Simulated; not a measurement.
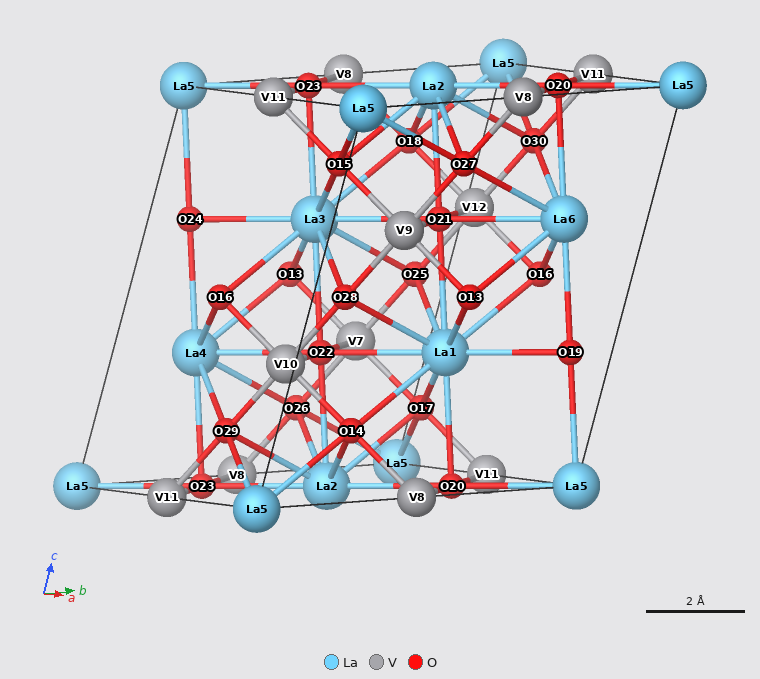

The structure as given in the input (ball-and-stick view of the cell of the calculation, seen at an oblique angle; atoms are numbered from 1 in the order of the input). An atom can appear more than once, as a periodic image.

**Single-point calculation of LaVO$_{3}$ (part 1 of 2)**

- system: LaVO$_{3}$ (30 atoms in the cell)
- method: DFT, PBE, plane waves, PAW, spin-polarised

The structure was built on a prototype by a generator; it need not be a known phase. Figures and captions count atoms from 1; the log counts them from 0 in places.

Log
```
Warning: basis.ecutwfc = 250.34475346308957 eV is below the records' recommended 420 eV, and the density's cutoff is lower with it unless basis.ecutrho_ratio is high enough to keep the records' density cutoff: compare with a run at a higher cutoff
Engine: dft, aarch64-unknown-linux-gnu
Pseudopotentials: kind: paw
Pseudopotential: La, paw, valence charge 11, recommended cutoff 420 eV (normal), La.paw
Pseudopotential: V, paw, valence charge 13, recommended cutoff 420 eV (normal), V.paw
Pseudopotential: O, paw, valence charge 6, recommended cutoff 420 eV (normal), O.paw
Functional definition: PBE
  parameter kappa = 0.804
  parameter beta = 0.06672455060314922
  exchange = pbe_x(kappa = kappa, mu = beta*pi^2/3)
  correlation = pbe_c(beta = beta)
Crystal: 30 atoms, lattice volume = 359.878 Å³
Basis set: ecut = 250.34475346308957 eV, 3221 PW (Γ), exchange–correlation on 72×72×96 points (8 copies of the dense FFT grid, shifted against one another)
Bands: 161, of which v1, the nominal top of the filled ones, is band 126 counted from 1 (125 counted from 0)
Symmetry: 24 space group operations
Space group: Pm-3m (ITA 221), of the structure as read, at distance tolerance 7.1e-5 Å
Magnetic group: BNS 221.92 (UNI 1594), of the structure as read, at distance tolerance 7.1e-5 Å
k-points: 24 of 64
Non-local potential: La, projectors of the file, l = 0: 3, l = 1: 2, l = 2: 2, l = 3: 3
Non-local potential: V, projectors of the file, l = 0: 3, l = 1: 2, l = 2: 3, l = 3: 1
Non-local potential: O, projectors of the file, l = 0: 2, l = 1: 2, l = 2: 1
PAW form: soft (Blöchl's): semilocal exchange-correlation on the pseudo side does not see the compensation charge
PAW one-centre angular grid: La, 590 points (default); XC on 64 Gauss nodes
PAW one-centre angular grid: V, 590 points (default); XC on 64 Gauss nodes
PAW one-centre angular grid: O, 110 points (default); XC on 64 Gauss nodes
Initial density: superposition of atomic densities (chi_scale 0.1, normalization cell, long waves kept (reshape's long-wave potential 0.00 eV rms))
Starting moments: Σ|m| = 8.46 μB on 6 of 30 sites
Initial wavefunctions: pseudopotential atomic-orbital guess
Functional: x = pbe(κ = 0.804, μ = 0.2195149727645171), c = pbe(β = 0.06672455060314922)
SCF iter   1: F=—  HF=-65192.884888 eV  |F-HF|=—  |Δ(HF+E_count)|=         —  Δρ=5.42e-2 (↑5.28e-2 ↓5.42e-2)  dr2=2.15e1  dr2_m=1.23e0  M=6.758 μB ∫|m|=7.166 μB  β_m=0.30  ethr=3.10e-3  ⟨swp⟩=4.0  Hψ=24883  notcnv=0
preconditioner: auto → Kerker (q_TF=auto, 2.571 Å⁻¹)  [metal: Δε(μ)=0.006 eV  Ē_g=10.334 eV  σ=0.050 eV  W_gap=0.07  n_scr=102 (ndim 8)  ℏωp=27.1 eV  f_vac=0.000  D(μ)=20.70/eV (n_scr^D=202)]
spin=Collinear: Kerker preconditioning applied to the charge; magnetization (m = ρ↑ − ρ↓) channel mixes plain (no charge-response kernel on spin).
SCF iter   2: F=—  HF=-65189.434809 eV  |F-HF|=—  |Δ(HF+E_count)|=    3.45e0  Δρ=2.78e-2 (↑2.78e-2 ↓2.76e-2)  dr2=3.70e0  dr2_m=5.31e-1  M=7.006 μB ∫|m|=7.287 μB  β_m=0.30  ethr=3.10e-3  ⟨swp⟩=2.2  Hψ=13127  notcnv=0  defer=1070
SCF iter   3: F=—  HF=-65189.223102 eV  |F-HF|=—  |Δ(HF+E_count)|=   2.12e-1  Δρ=1.56e-2 (↑1.56e-2 ↓1.44e-2)  dr2=1.23e0  dr2_m=2.19e-1  M=7.293 μB ∫|m|=7.524 μB  β_m=0.30  ethr=1.47e-3  ⟨swp⟩=2.9  Hψ=10661  notcnv=0  defer=1078
SCF iter   4: F=—  HF=-65189.314968 eV  |F-HF|=—  |Δ(HF+E_count)|=   9.19e-2  Δρ=7.52e-3 (↑5.85e-3 ↓7.52e-3)  dr2=2.20e-1  dr2_m=8.63e-2  M=7.542 μB ∫|m|=7.750 μB  β_m=1.00  ethr=4.87e-4  ⟨swp⟩=3.0  Hψ=14935  notcnv=0  defer=1171
SCF iter   5: F=—  HF=-65189.404923 eV  |F-HF|=—  |Δ(HF+E_count)|=   9.00e-2  Δρ=3.23e-3 (↑3.23e-3 ↓3.23e-3)  dr2=2.04e-2  dr2_m=2.24e-2  M=8.102 μB ∫|m|=8.291 μB  β_m=1.00  ethr=8.74e-5  ⟨swp⟩=3.1  Hψ=12541  notcnv=0  defer=1174
SCF iter   6: F=—  HF=-65189.444663 eV  |F-HF|=—  |Δ(HF+E_count)|=   3.97e-2  Δρ=2.69e-3 (↑2.01e-3 ↓2.69e-3)  dr2=8.20e-3  dr2_m=1.40e-2  M=8.509 μB ∫|m|=8.692 μB  β_m=1.00  ethr=8.11e-6  ⟨swp⟩=2.5  Hψ=13364  notcnv=0  defer=1190
SCF iter   7: F=—  HF=-65189.478633 eV  |F-HF|=—  |Δ(HF+E_count)|=   3.40e-2  Δρ=2.00e-3 (↑1.96e-3 ↓2.00e-3)  dr2=7.98e-4  dr2_m=1.27e-2  M=8.870 μB ∫|m|=9.053 μB  β_m=1.00  ethr=3.25e-6  ⟨swp⟩=2.1  Hψ=12990  notcnv=0  defer=1191
SCF iter   8: F=—  HF=-65189.495858 eV  |F-HF|=—  |Δ(HF+E_count)|=   1.72e-2  Δρ=2.36e-3 (↑2.36e-3 ↓1.88e-3)  dr2=2.06e-3  dr2_m=1.46e-2  M=9.250 μB ∫|m|=9.434 μB  β_m=1.00  ethr=3.17e-7  ⟨swp⟩=2.7  Hψ=13009  notcnv=0  defer=1184
SCF iter   9: F=—  HF=-65189.512891 eV  |F-HF|=—  |Δ(HF+E_count)|=   1.70e-2  Δρ=2.01e-3 (↑2.01e-3 ↓1.90e-3)  dr2=3.57e-4  dr2_m=1.25e-2  M=9.612 μB ∫|m|=9.799 μB  β_m=1.00  ethr=3.17e-7  ⟨swp⟩=2.6  Hψ=13642  notcnv=0  defer=1174
SCF iter  10: F=—  HF=-65189.530335 eV  |F-HF|=—  |Δ(HF+E_count)|=   1.74e-2  Δρ=1.77e-3 (↑1.77e-3 ↓1.58e-3)  dr2=4.28e-4  dr2_m=9.18e-3  M=9.907 μB ∫|m|=10.101 μB  β_m=1.00  ethr=1.42e-7  ⟨swp⟩=3.0  Hψ=13571  notcnv=0  defer=1174
SCF iter  11: F=—  HF=-65189.546609 eV  |F-HF|=—  |Δ(HF+E_count)|=   1.63e-2  Δρ=1.56e-3 (↑1.56e-3 ↓1.22e-3)  dr2=8.64e-4  dr2_m=6.28e-3  M=10.146 μB ∫|m|=10.347 μB  β_m=1.00  ethr=1.42e-7  ⟨swp⟩=2.9  Hψ=13199  notcnv=0  defer=1174
SCF iter  12: F=—  HF=-65189.561196 eV  |F-HF|=—  |Δ(HF+E_count)|=   1.46e-2  Δρ=1.63e-3 (↑1.63e-3 ↓1.24e-3)  dr2=1.22e-3  dr2_m=6.64e-3  M=10.398 μB ∫|m|=10.606 μB  β_m=1.00  ethr=1.42e-7  ⟨swp⟩=2.8  Hψ=13329  notcnv=0  defer=1172
SCF iter  13: F=—  HF=-65189.576495 eV  |F-HF|=—  |Δ(HF+E_count)|=   1.53e-2  Δρ=2.63e-3 (↑2.63e-3 ↓1.31e-3)  dr2=1.19e-2  dr2_m=1.15e-2  M=10.713 μB ∫|m|=10.926 μB  β_m=1.00  ethr=1.42e-7  ⟨swp⟩=2.6  Hψ=13452  notcnv=0  defer=1166
SCF iter  14: F=—  HF=-65189.587830 eV  |F-HF|=—  |Δ(HF+E_count)|=   1.13e-2  Δρ=2.24e-3 (↑2.24e-3 ↓1.12e-3)  dr2=9.57e-3  dr2_m=8.17e-3  M=10.988 μB ∫|m|=11.209 μB  β_m=1.00  ethr=1.42e-7  ⟨swp⟩=3.1  Hψ=14569  notcnv=0  defer=1111
SCF iter  15: F=—  HF=-65189.597709 eV  |F-HF|=—  |Δ(HF+E_count)|=   9.88e-3  Δρ=1.21e-3 (↑1.21e-3 ↓6.60e-4)  dr2=2.67e-3  dr2_m=2.55e-3  M=11.138 μB ∫|m|=11.369 μB  β_m=0.30  ethr=1.42e-7  ⟨swp⟩=3.0  Hψ=14384  notcnv=0  defer=1082
Mixer restart at iter 15: flushing history
spin-set hold released at iteration 15 (site moments' squared step at or under half its running peak, from the soft ceiling on): the magnetisation degrees of freedom join the quasi-Newton model from the next iteration; the mixer history was flushed
SCF iter  16: F=—  HF=-65189.609449 eV  |F-HF|=—  |Δ(HF+E_count)|=   1.17e-2  Δρ=1.12e-3 (↑1.12e-3 ↓7.73e-4)  dr2=1.15e-3  dr2_m=2.80e-3  M=11.188 μB ∫|m|=11.424 μB  β_m=0.63  ethr=1.42e-7  ⟨swp⟩=2.2  Hψ=13142  notcnv=0  defer=1078
SCF iter  17: F=—  HF=-65189.625709 eV  |F-HF|=—  |Δ(HF+E_count)|=   1.63e-2  Δρ=9.95e-4 (↑9.95e-4 ↓7.64e-4)  dr2=3.25e-4  dr2_m=2.52e-3  M=11.421 μB ∫|m|=11.676 μB  β_m=0.82  ethr=1.42e-7  ⟨swp⟩=3.1  Hψ=14779  notcnv=0  defer=1062
SCF iter  18: F=—  HF=-65189.627512 eV  |F-HF|=—  |Δ(HF+E_count)|=   1.80e-3  Δρ=3.98e-4 (↑1.97e-4 ↓3.98e-4)  dr2=6.94e-4  dr2_m=1.55e-4  M=11.583 μB ∫|m|=11.852 μB  β_m=0.81  ethr=1.29e-7  ⟨swp⟩=2.5  Hψ=14336  notcnv=0  defer=1054
SCF iter  19: F=—  HF=-65189.627657 eV  |F-HF|=—  |Δ(HF+E_count)|=   1.46e-4  Δρ=1.46e-4 (↑1.46e-4 ↓1.02e-4)  dr2=1.30e-4  dr2_m=1.02e-5  M=11.648 μB ∫|m|=11.923 μB  β_m=0.73  ethr=1.29e-7  ⟨swp⟩=2.2  Hψ=12695  notcnv=0  defer=1054
SCF iter  20: F=—  HF=-65189.627637 eV  |F-HF|=—  |Δ(HF+E_count)|=   2.04e-5  Δρ=6.55e-5 (↑6.55e-5 ↓4.18e-5)  dr2=6.18e-6  dr2_m=7.18e-6  M=11.649 μB ∫|m|=11.924 μB  β_m=0.83  ethr=5.17e-8  ⟨swp⟩=2.0  Hψ=11224  notcnv=0  defer=1054
SCF iter  21: F=—  HF=-65189.627420 eV  |F-HF|=—  |Δ(HF+E_count)|=   2.17e-4  Δρ=5.17e-5 (↑5.17e-5 ↓1.59e-5)  dr2=2.73e-6  dr2_m=3.31e-6  M=11.654 μB ∫|m|=11.930 μB  β_m=0.92  ethr=2.45e-9  ⟨swp⟩=2.2  Hψ=13573  notcnv=0  defer=1065
SCF iter  22: F=—  HF=-65189.627424 eV  |F-HF|=—  |Δ(HF+E_count)|=   3.68e-6  Δρ=1.98e-5 (↑1.98e-5 ↓1.39e-5)  dr2=2.02e-6  dr2_m=5.16e-7  M=11.657 μB ∫|m|=11.933 μB  β_m=0.91  ethr=1.08e-9  ⟨swp⟩=2.4  Hψ=12879  notcnv=0  defer=1063
SCF iter  23: F=—  HF=-65189.627423 eV  |F-HF|=—  |Δ(HF+E_count)|=   1.73e-7  Δρ=7.37e-6 (↑7.37e-6 ↓5.98e-6)  dr2=4.10e-7  dr2_m=9.36e-9  M=11.660 μB ∫|m|=11.936 μB  β_m=0.85  ethr=8.01e-10  ⟨swp⟩=2.0  Hψ=12664  notcnv=0  defer=1063
SCF iter  24: F=—  HF=-65189.627423 eV  |F-HF|=—  |Δ(HF+E_count)|=   4.98e-8  Δρ=2.94e-6 (↑2.94e-6 ↓2.29e-6)  dr2=1.25e-7  dr2_m=6.29e-9  M=11.660 μB ∫|m|=11.936 μB  β_m=0.90  ethr=1.63e-10  ⟨swp⟩=2.0  Hψ=11248  notcnv=0  defer=1063
SCF iter  25: F=-65189.627423 eV  HF=-65189.627423 eV  |F-HF|=8.75e-9  |Δ(HF+E_count)|=   1.61e-8  Δρ=8.70e-7 (↑8.70e-7 ↓6.97e-7)  dr2=1.67e-8  dr2_m=2.56e-10  M=11.660 μB ∫|m|=11.936 μB  ethr=3.97e-11  ⟨swp⟩=12.1  Hψ=32195  notcnv=0
SCF 1 converged in 25 iterations: F = -65189.627423 eV  dr2 = 1.67e-8
  greatest PAW one-centre occupation: 1.019 electrons in one spin orbital (limit 2), on the V atom at site 11 (counted from 0), in its partial waves of l = 1
```

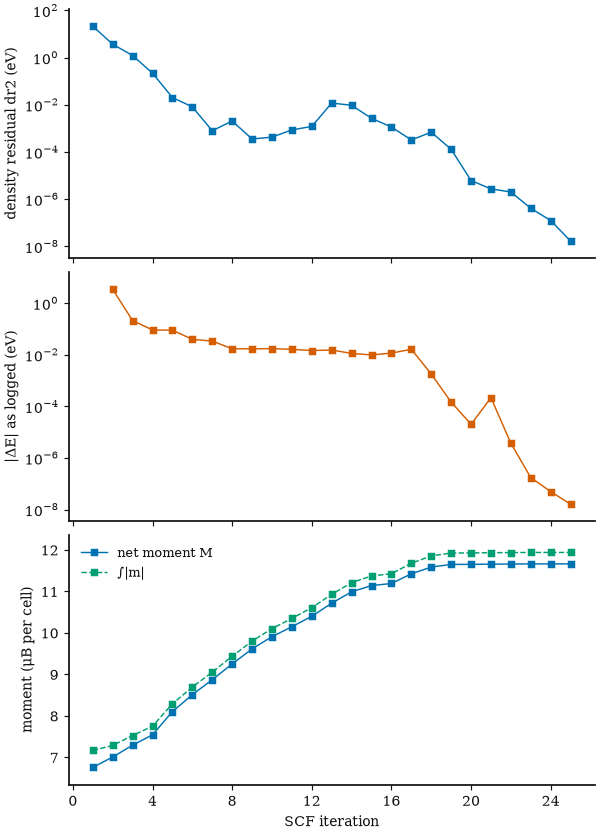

Convergence of the self-consistent field: density residual dr2, size of the energy change and magnetic moment against the SCF iteration. The residual falls unevenly and jumps up by a factor of two or more 4 times on the way down. The net moment goes from 6.8 to 11.7 μB per cell.

```
SCF converged after 25 iterations
Magnetization: 11.6597 μB (131.8298 up, 120.1702 down)
Absolute magnetization: 11.9551 μB (∫|ρ↑−ρ↓|, with the PAW one-centre terms)
Spin contamination: 0.0690 ħ² per cell (⟨S²⟩ above its minimum at these occupations)
Per-site moments (μB) at R_I (Å): [(0.07222116888303604, 1.1417655916845624), (0.07222116888303605, 1.1417655916845624), (0.07222116888303604, 1.1417655916845622), (0.07222116888303597, 1.1417655916845624), (0.07222116888303612, 1.1417655916845626), (0.07222116888303592, 1.1417655916845622), (1.3233020603794194, 0.807350192405625), (1.3233020603794197, 0.807350192405625), (1.3233020603794192, 0.8073501924056248), (1.3233020603794197, 0.807350192405625), (1.3233020603794197, 0.807350192405625), (1.3233020603794192, 0.8073501924056248), (0.013010688487918398, 0.807350192405625), (0.013010688487918183, 0.807350192405625), (0.013010688487918264, 0.8073501924056248), (0.013010688487918398, 0.807350192405625), (0.013010688487918176, 0.807350192405625), (0.013010688487918256, 0.8073501924056248), (0.014058981916588012, 0.807350192405625), (0.01405898191658801, 0.807350192405625), (0.014058981916588172, 0.8073501924056249), (0.014058981916588012, 0.807350192405625), (0.01405898191658801, 0.807350192405625), (0.014058981916588165, 0.8073501924056251), (0.012809294810976321, 0.807350192405625), (0.012809294810976334, 0.807350192405625), (0.012809294810976332, 0.807350192405625), (0.012809294810976321, 0.807350192405625), (0.012809294810976328, 0.807350192405625), (0.012809294810976323, 0.807350192405625)]
Free energy (F): -65189.627423 eV
Harris-Foulkes:  -65189.627423 eV  (|F-HF|=8.75e-9)
Internal energy: -65189.597439 eV  (E = F + TS)
E sigma→0 (E₀):  -65189.612431 eV
Entropy (-TS):   -0.029985 eV (-0.999 meV/atom)
Fermi energy:    14.953471 eV
--- Per-component energies (eV) ---
  E_band       = -783.987361
  E_kinetic    = 6466.716996
  E_local      = -14149.642882  (includes V_loc(G=0)·N_el)
  E_nonlocal   = 1071.275863
  E_hartree    = 5846.582763
  E_xc         = -2993.456670
  E_vxc        = -3633.623819  (∫ρ·V_xc dr)
  E_paw        = -42008.287103  (= ΣΔE_a)
  E_vpaw       = -2232.126660  (= ΣTr[D̂ρ^β])
  E_aug_tail   = 0.250232  (compensation charges beyond the density's cutoff)
  E_ewald      = -19423.036638
  E_smearing   = -0.029985  (= −TS)
  E_closure    = 0.000000  (closes the sum)
  Σ components = -65189.627423   (vs F -65189.627423, Δ=0.00e0)
--- Forces (eV/Å), atoms counted from 1 ---
  atom   1  La     0.00000000     0.00000000     0.00000000
  atom   2  La     0.00000000    -0.00000000     0.00000000
  atom   3  La     0.00000000     0.00000000    -0.00000000
  atom   4  La     0.00000000     0.00000000     0.00000000
  atom   5  La     0.00000000     0.00000000     0.00000000
  atom   6  La     0.00000000     0.00000000     0.00000000
  atom   7  V      0.00000000     0.00000000     0.00000000
  atom   8  V     -0.00000000     0.00000000    -0.00000000
  atom   9  V      0.00000000    -0.00000000    -0.00000000
  atom  10  V      0.00000000     0.00000000     0.00000000
  atom  11  V      0.00000000    -0.00000000     0.00000000
  atom  12  V      0.00000000     0.00000000     0.00000000
  atom  13  O      0.00000000     0.00000000    -0.00000000
  atom  14  O      0.00000000     0.00000000    -0.00000000
  atom  15  O     -0.00000000     0.00000000     0.00000000
  atom  16  O     -0.00000000     0.00000000     0.00000000
  atom  17  O     -0.00000000     0.00000000    -0.00000000
  atom  18  O      0.00000000    -0.00000000     0.00000000
  atom  19  O      0.00000000    -0.00000000     0.00000000
  atom  20  O      0.00000000    -0.00000000    -0.00000000
  atom  21  O      0.00000000     0.00000000     0.00000000
  atom  22  O     -0.00000000    -0.00000000    -0.00000000
  atom  23  O      0.00000000    -0.00000000     0.00000000
  atom  24  O      0.00000000    -0.00000000     0.00000000
  atom  25  O      0.00000000     0.00000000     0.00000000
  atom  26  O     -0.00000000     0.00000000     0.00000000
  atom  27  O      0.00000000     0.00000000     0.00000000
  atom  28  O     -0.00000000    -0.00000000     0.00000000
  atom  29  O      0.00000000     0.00000000     0.00000000
  atom  30  O     -0.00000000     0.00000000     0.00000000
  max |Σ_I F_I| component: 3.00e-25 eV/Å
--- Stress (GPa, compression-positive) ---
       -3.191969      -0.175413       0.000000
       -0.175413      -3.271420      -0.000000
       -0.000000       0.000000      -3.111957
  P = ⅓ Tr σ = -3.1918 GPa (-31.918 kbar)
--- Band table (eV; the first three rows and the last of 48) ---
```

The run behind this (30 atoms in its input) took 34 s (wall time) on 8 threads of Arm Neoverse V2, with a peak memory of 2.1 GiB. Launch command: `dft run input.yaml --threads 8 --pin off --max-ram 14336MiB --backend cpu --events-out ev --progress --plain --runs-dir out`. The host was shared, so the time is rough. The program was a development build.
